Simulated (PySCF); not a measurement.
```yaml
atoms:
  - { symbol: Si, position_ang: [-1.9762, -0.9801, -0.1203] }
  - { symbol: C, position_ang: [-0.4021, 0.0111, 0.3030] }
  - { symbol: Si, position_ang: [-0.3858, 1.8436, -0.2227] }
  - { symbol: O, position_ang: [0.6453, -0.7228, -0.3703] }
  - { symbol: Ge, position_ang: [2.3164, -0.8004, 0.0918] }
  - { symbol: H, position_ang: [-3.1129, -0.3493, 0.5562] }
  - { symbol: H, position_ang: [-2.1545, -0.9648, -1.5709] }
  - { symbol: H, position_ang: [-1.8114, -2.3563, 0.3522] }
  - { symbol: H, position_ang: [-0.2350, -0.0354, 1.3876] }
  - { symbol: H, position_ang: [-1.5013, 2.4978, 0.4618] }
  - { symbol: H, position_ang: [0.8793, 2.4629, 0.1930] }
  - { symbol: H, position_ang: [-0.5138, 1.9296, -1.6763] }
  - { symbol: H, position_ang: [2.8122, -1.8438, -0.8486] }
  - { symbol: H, position_ang: [3.0115, 0.5222, -0.0980] }
  - { symbol: H, position_ang: [2.4240, -1.2063, 1.5396] }
```

Geometry: GFN2-xTB.

Computed with PySCF 2.14.0, CAM-B3LYP/def2-SVPD, SCF density, gas phase.

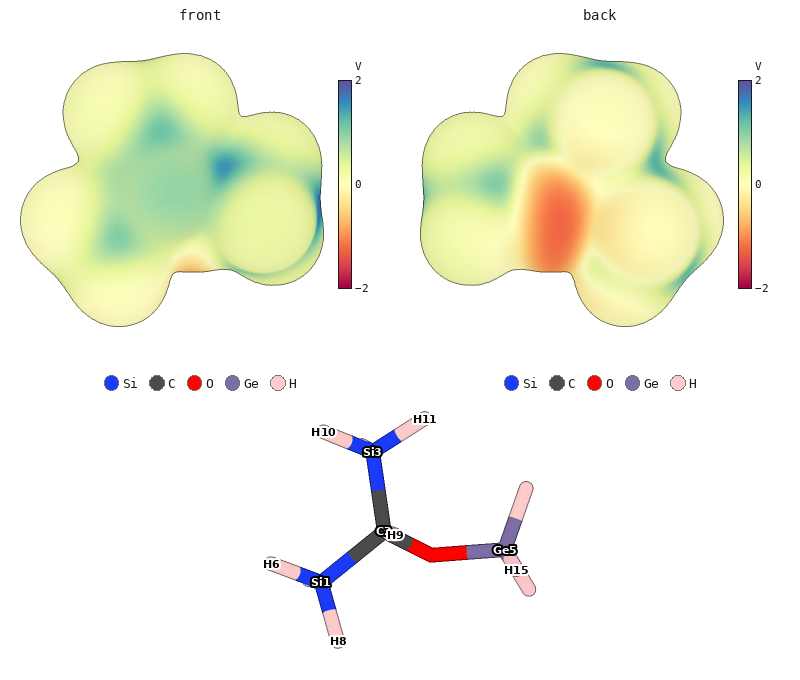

CH10GeOSi2 (SMILES [SiH3]C([SiH3])[O][GeH3]). The molecular electrostatic potential painted on the density surface at 0.002 e/bohr³, seen from the front and from behind; red is negative and blue positive. The bare structure is drawn below in the same view.

> Describe the electrostatic potential map.

The most negative region (about −1.2 V) lies over O4, the most positive (about +1.6 V) over Ge5. O4 is a likely acceptor of a hydrogen bond.

> What dipole moment does the calculation give?

Its dipole moment is 1.22 D.

Timing: the TDDFT CAM-B3LYP/def2-SVPD run behind this (15 atoms in its input) took 99 s of wall time on one thread of Arm Neoverse N1, with a peak memory of 0.95 GiB. The host was shared with other jobs, which can slow a run.
